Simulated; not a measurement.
```sh
dft run in.yaml --threads 2 --pin off --events-out ev --progress --plain --max-ram 4352MiB
```

```yaml
crystal:
  periodic: [false, false, false]
  atoms:
    - {symbol: O, position_ang: [-1.782698, 0.741447, -1.238806]}
    - {symbol: Si, position_ang: [-0.643603, 0.267110, -0.397754]}
    - {symbol: Si, position_ang: [0.820202, -1.009045, 1.049111]}
    - {symbol: H, position_ang: [1.009429, 1.955982, -0.483137]}
    - {symbol: H, position_ang: [0.445275, 2.217852, -0.922696]}
    - {symbol: H, position_ang: [0.964001, -0.048425, 2.160926]}
    - {symbol: H, position_ang: [1.979758, -1.164935, 0.148676]}
    - {symbol: H, position_ang: [-0.040350, -2.187648, 1.268576]}
basis:
  gaussian: {orbitals: def2-TZVPP}
total_charge: 1
hamiltonian: {xc: {name: wB97M-V}}
```

Describe the molecule in this file.

Formula H5OSi2(+). Judged by distances it falls into 2 fragments: H3OSi2, H2. This geometry has Cs symmetry. Coordination, clear cases only: 1 Si tetrahedral.

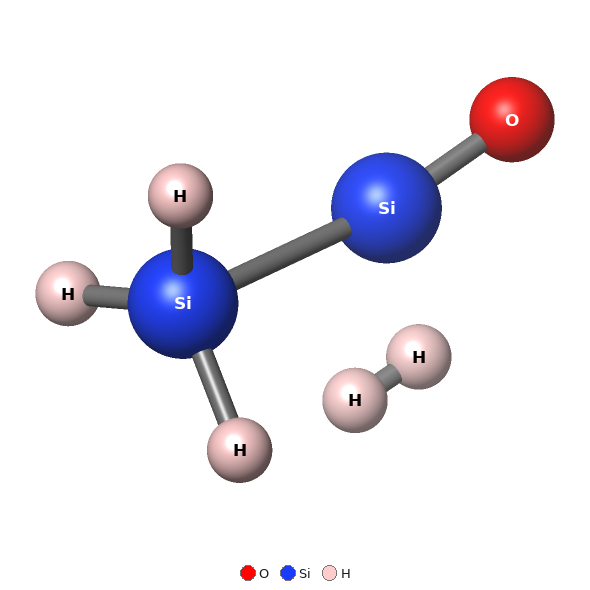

Time and hardware: the wB97M-V/def2-TZVPP run behind this (8 atoms in its input) took 9.5 s on 2 threads of Arm Neoverse V1. The host was shared with other jobs. The program was a development build.
